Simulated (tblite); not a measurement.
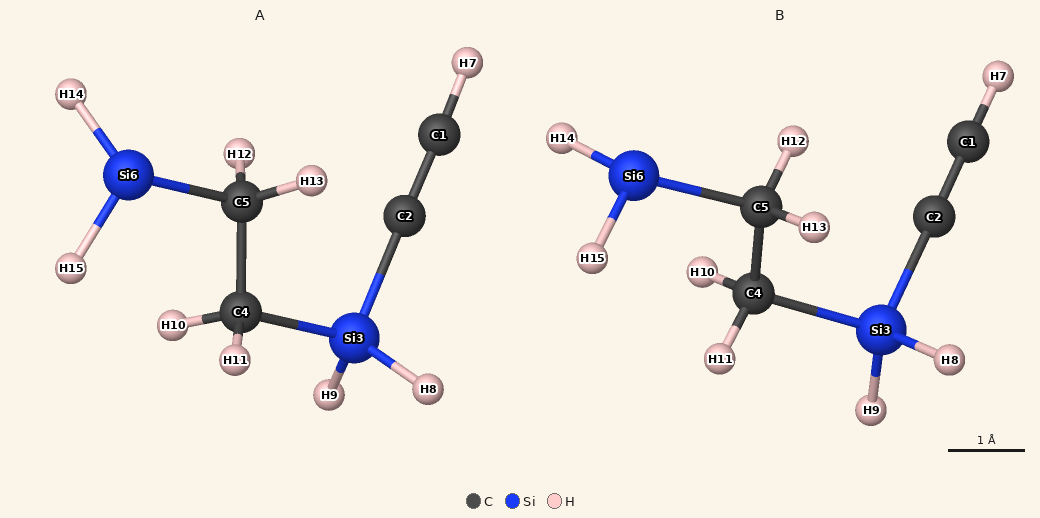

Two geometries of C4H9Si2 (multiplicity 2), drawn at one scale. One is the start of a relaxation, the other its converged end. A ball-and-stick model, seen at a tilt.

The calculation used tblite 0.8.0, GFN2-xTB geometry optimisation, gas phase. 

### Which one is relaxed?

Structure B is the relaxed one. The atom that moves furthest after the best rigid fit is H12 (0.91 Å). By element the largest moves are H 0.91 Å, C 0.49 Å, Si 0.21 Å. Near-neighbour distances that change, for instance: Si3–C4 1.863 → 1.906 Å, C5–Si6 1.869 → 1.896 Å, C5–H13 1.118 → 1.092 Å, C4–C5 1.507 → 1.533 Å. Among the angles between lasting bonds that change: C5–Si6–H15 106.9° → 112.7°, Si3–C4–C5 107.3° → 112.4°, C5–Si6–H14 108.7° → 113.3°. Among other motions, groups turn about C5–Si6 by about 65°, Si3–C4 by about 45°. Over 117 geometry steps the energy falls by 33.8 kJ/mol.

Timing: the GFN2-xTB geometry optimisation behind this (15 atoms in its input) took 0.62 s on one thread of Arm Neoverse V2, with a peak memory of 0.18 GiB. The host was shared, so the time is rough.
